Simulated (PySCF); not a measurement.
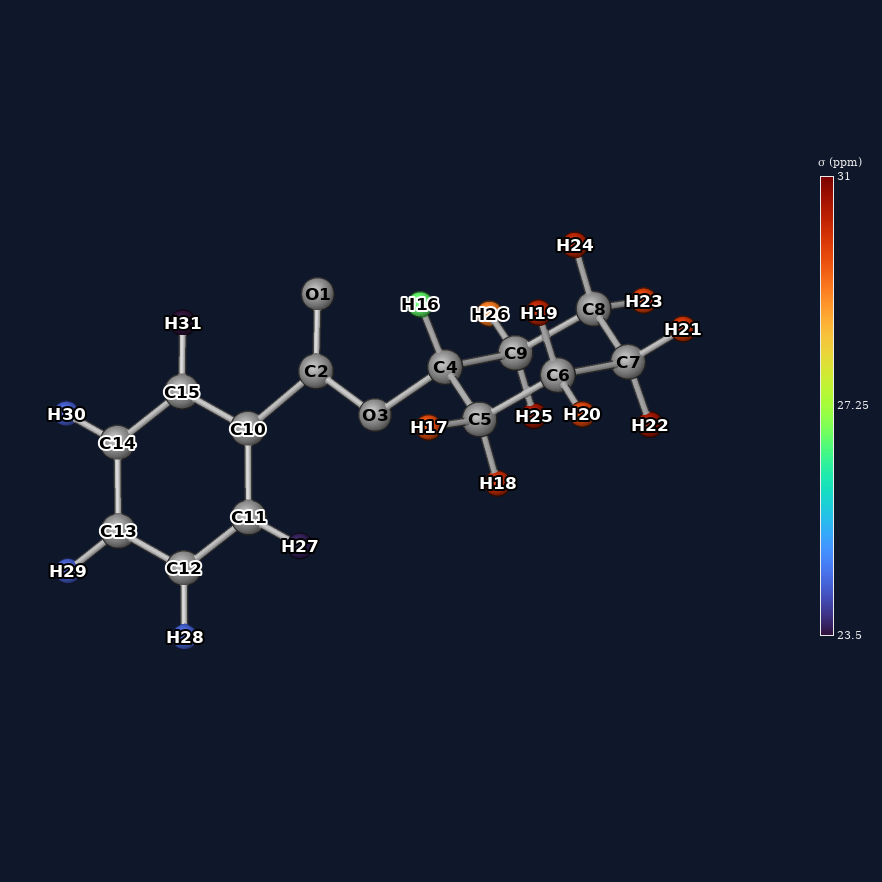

Atoms are coloured by their isotropic NMR shieldings (H only, the others grey). Computed geometry: GFN2-xTB optimisation. No frequency run is at hand to confirm it as a minimum. Properties computed with GIAO KT3/pcSseg-1 NMR shielding, non-relativistic, gas phase (PySCF 2.14.0).

**Which H atom is the most shielded (lowest chemical shift)?**

H25 (30.55 ppm).

**Which H atom is the least shielded (highest chemical shift)?**

H31 (23.50 ppm).

**How wide is the range of H shifts?**

7.05 ppm.

Give the isotropic NMR shieldings of the H atoms atom by atom.

```csv
atom,σ (ppm)
H16,26.71
H17,29.64
H18,30.10
H19,30.23
H20,29.72
H21,29.96
H22,30.52
H23,29.82
H24,30.23
H25,30.55
H26,29.15
H27,23.66
H28,24.39
H29,24.32
H30,24.31
H31,23.50
```

Run time: the KT3/pcSseg-1 NMR shielding run behind this (31 atoms in its input) took 48 s on one thread of Arm Neoverse N1, with a peak memory of 0.56 GiB. The host was shared with other jobs.
